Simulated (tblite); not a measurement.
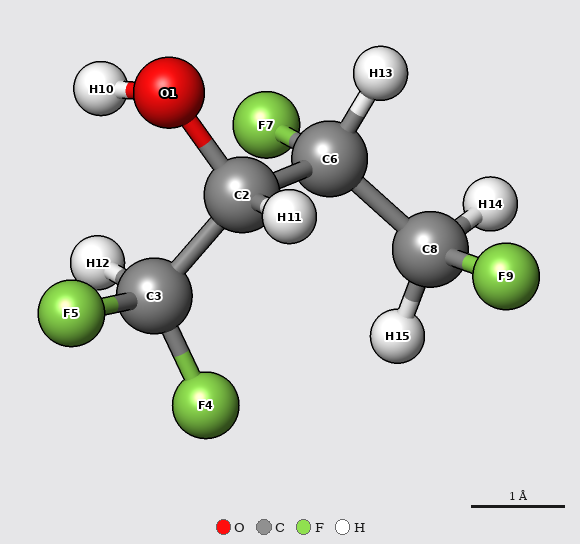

This is the input geometry for a relaxation of C4H6F4O. Style: ball-and-stick. Shown at a tilt.

Computed with GFN2-xTB geometry optimisation, gas phase in tblite.

```xyz
15

O    -0.8969    1.8171    0.0671
C    -0.4876    0.5138    0.2999
C    -1.5251   -0.3592   -0.3472
F    -1.3260   -1.6862   -0.2494
F    -2.7663   -0.0451    0.2281
C     0.8658    0.3743   -0.2757
F     0.8286    0.6243   -1.6162
C     1.5991   -0.9039    0.0186
F     1.7947   -1.1284    1.3722
H    -1.2653    1.8902   -0.8492
H    -0.5017    0.4000    1.4293
H    -1.6025   -0.0745   -1.4281
H     1.5172    1.1833    0.1812
H     2.6127   -0.7962   -0.4246
H     1.1487   -1.8014   -0.4392
```

Q: Where does the relaxation end?

A: Over 87 geometry steps the energy falls by 0.430 eV. The largest move after the best rigid fit is that of H10, 0.46 Å. Largest moves by element: H 0.46 Å, F 0.31 Å, O 0.24 Å, C 0.11 Å. Among the contacts that change: C2–C6 1.477 → 1.542 Å, C3–F5 1.404 → 1.348 Å, C2–H11 1.135 → 1.096 Å, C2–C3 1.502 → 1.542 Å. Among the angles between lasting bonds that change: C8–C6–H13 104.3° → 109.4°, C6–C8–F9 113.4° → 108.7°, C2–C3–F4 116.1° → 111.5°. Among other motions, groups turn about O1–C2 by about 25°.

History of the run:

| step | E − E(0), eV |
| --- | --- |
| 0 | 0.0000 |
| 1 | -0.2079 |
| 2 | -0.2516 |
| 3 | -0.2881 |
| 4 | -0.3090 |
| 5 | -0.3214 |
| 6 | -0.3334 |
| 7 | -0.3479 |
| 8 | -0.3615 |
| 9 | -0.3717 |
| 10 | -0.3787 |
| 14 | -0.4001 |
| 18 | -0.4122 |
| 22 | -0.4178 |
| 26 | -0.4204 |
| 30 | -0.4213 |
| 34 | -0.4223 |
| 38 | -0.4234 |
| 42 | -0.4241 |
| 46 | -0.4250 |
| 51 | -0.4260 |
| 55 | -0.4270 |
| 59 | -0.4279 |
| 63 | -0.4282 |
| 67 | -0.4286 |
| 71 | -0.4289 |
| 75 | -0.4290 |
| 79 | -0.4292 |
| 83 | -0.4296 |
| 87 | -0.4297 |

Final geometry:

```xyz
15

O    -0.9578    1.8482    0.3002
C    -0.5364    0.5175    0.2991
C    -1.5636   -0.3586   -0.4459
F    -1.2628   -1.6739   -0.3398
F    -2.7839   -0.2025    0.1052
C     0.8728    0.3845   -0.3129
F     0.7743    0.4560   -1.6888
C     1.6207   -0.8968    0.0558
F     1.9347   -0.8543    1.3851
H    -1.0070    2.1804   -0.6059
H    -0.5005    0.2082    1.3496
H    -1.6384   -0.1107   -1.5167
H     1.4622    1.2560    0.0040
H     2.5588   -0.9517   -0.5061
H     1.0224   -1.7944   -0.1160
```

After the run, drawn alike:

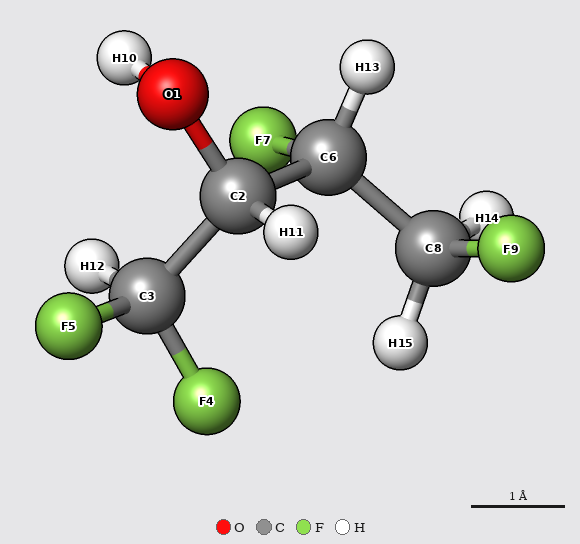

Run time: the GFN2-xTB geometry optimisation behind this (15 atoms in its input) took 0.43 s on one thread of Intel Xeon Platinum 8488C, with a peak memory of 0.18 GiB. The host was shared, so the time is rough.
